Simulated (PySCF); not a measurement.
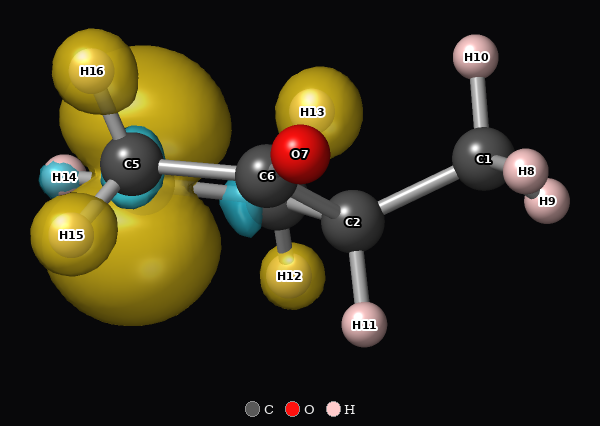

Figure 1: C₆H₉O (doublet). Isosurfaces of the spin density (α minus β) at +0.03 (yellow) and −0.03 e/Å³ (cyan), seen from one side.

Geometry: GFN2-xTB.

All numbers below come from UKS B3LYP, pcH-1 on C H O, non-relativistic, mean-field spin-orbit, GIAO in PySCF 2.14.0, density-fitted response routines.

```xyz
16

C     1.9794    0.0124   -0.3567
C     0.6008   -0.4603    0.0887
C    -0.4474   -0.5433   -1.0276
C    -1.7138   -0.0940   -0.4058
C    -1.4937    0.5681    0.8939
C    -0.0045    0.4504    1.1477
O     0.5997    0.9761    2.0433
H     2.6199    0.1474    0.5116
H     2.4384   -0.7139   -1.0235
H     1.9014    0.9654   -0.8762
H     0.7029   -1.4402    0.5708
H    -0.5272   -1.5482   -1.4540
H    -0.1598    0.1181   -1.8597
H    -2.6663   -0.1482   -0.8953
H    -2.0386    0.0963    1.7229
H    -1.7987    1.6230    0.9084
```

Describe the spin distribution.

The unpaired spin (1 electron) lies mostly on C4 (about 0.7), in electrons by Hirshfeld's partition.

The PySCF run behind this (16 atoms in its input) took 69 s of wall time on one thread of Intel Xeon Platinum 8259CL, with a peak memory of 0.97 GiB. The host was shared, so the time is rough.
